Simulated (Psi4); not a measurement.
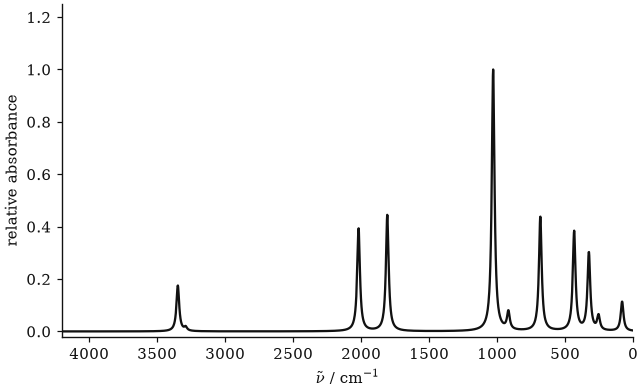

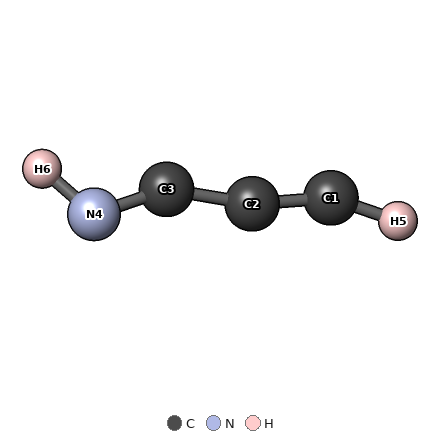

Infrared spectrum of C₃H₂N, SMILES C#C/[C]=N/[H], doublet. Unscaled harmonic wavenumbers and double-harmonic intensities, BP86/6-31+G(d) with Psi4, at a geometry relaxed at this level, isolated molecule. Lorentzian lines of 24 cm⁻¹ full width. Close modes add up in the curve.

> Which is the highest mode?

3348.6 cm⁻¹ (40.5 km/mol).

> Which lines are the most intense?

1029.5 cm⁻¹ (231.0 km/mol), 1808.0 cm⁻¹ (103.0 km/mol) and 682.6 cm⁻¹ (101.1 km/mol).

> List the modes.

```
  cm⁻¹  km/mol
  81.1    26.0
 254.3    12.8
 325.6    68.8
 433.8    87.7
 633.8     0.1
 682.6   101.1
 917.5    15.8
1029.5   231.0
1808.0   103.0
2019.3    90.8
3291.0     3.1
3348.6    40.5
```

Caveats: double-zeta basis.

Time and hardware: the Psi4 run behind this (6 atoms in its input) took 3.2 min (wall time) on one thread of Intel Xeon 6975P-C (Granite Rapids). Command: `psi4 -i job.in -o job.out -n 1`. The host was shared with other jobs, which can slow a run.
